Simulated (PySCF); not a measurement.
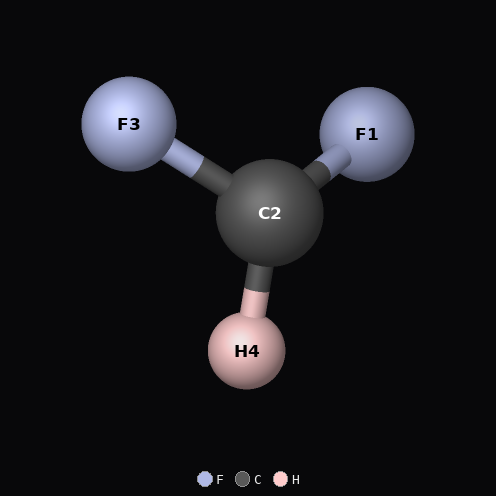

State: neutral, doublet. Computed geometry: PBE0-D3(BJ)/def2-SVP optimisation. No frequency run is at hand to confirm it as a minimum. Computed with UKS CAM-B3LYP, pcH-1 on C F H, non-relativistic (PySCF 2.14.0). Fermi-contact and spin-dipolar terms alone, no spin-orbit part.

Which nucleus has the largest dipolar (anisotropic) hyperfine coupling?

19F at F1, F3: principal values −253.6, −229.7, 483.3 MHz.

List the isotropic and dipolar parts for the nuclei with the largest dipolar parts, one of each equivalent set.

```json
{"atom": "F1", "isotope": "19F", "a_iso (MHz)": "216.6", "dipolar part (MHz)": "−253.6, −229.7, 483.3"}
{"atom": "C2", "isotope": "13C", "a_iso (MHz)": "397.4", "dipolar part (MHz)": "−80.0, −79.4, 159.4"}
{"atom": "H4", "isotope": "1H", "a_iso (MHz)": "64.1", "dipolar part (MHz)": "−30.3, −7.9, 38.3"}
```

Timing: the PySCF run behind this (4 atoms in its input) took 6.8 s of wall time on one thread (processor not recorded).
